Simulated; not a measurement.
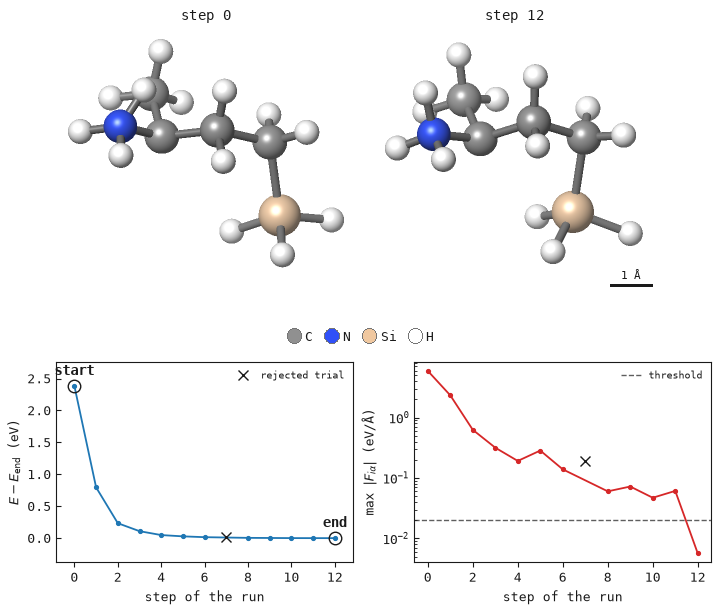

First and last geometry of a relaxation of C₄H₁₃NSi, with the history of the run. Style: ball-and-stick. Shown from a free direction.

The run was meant to prepare an end point of a later path (hydrogen shift) calculation, from a guessed geometry; whether the relaxed structure still is that end point isn't judged here.

Level of theory: RKS PBE-D4/6-31G. Settings: no spin polarisation; force threshold 0.02 eV/Å; at most 50 steps.

Question: Read the history and describe the run.

Answer: It converged. The atom that moves furthest after the best rigid fit is an H atom (0.91 Å). By element the largest moves are H 0.91 Å, Si 0.37 Å, C 0.28 Å, N 0.23 Å. Some distances before and after: C–N 1.447 → 1.527 Å, C–H 1.053 → 1.131 Å, C–H 1.158 → 1.103 Å, C–H 1.081 → 1.132 Å. Among the angles between lasting bonds that change: C–N–H 77.5° → 116.5°, H–N–H 127.1° → 106.5°, H–N–H 124.1° → 107.3°. Over 11 accepted moves (12 points after the start) the energy falls by 2.382 eV. The largest force component goes from 5.9 to 0.0057 eV/Å. The line search rejected the trial step at point 7 of the run, counted from 0.

Limits of the set-up: the basis has no polarisation functions, which atoms past neon need.

Timing: the PBE-D4/6-31G relaxation behind this (19 atoms in its input) took 45 s (wall time) on 2 threads of Intel Xeon at 2.8 GHz (Skylake/Cascade Lake), with a peak memory of 0.18 GiB. Launch command: `dft run input.yaml --threads 2 --pin off --max-ram 3072MiB --backend cpu --events-out ev --progress --plain --runs-dir out`. The host was shared with other jobs. The program was a development build.
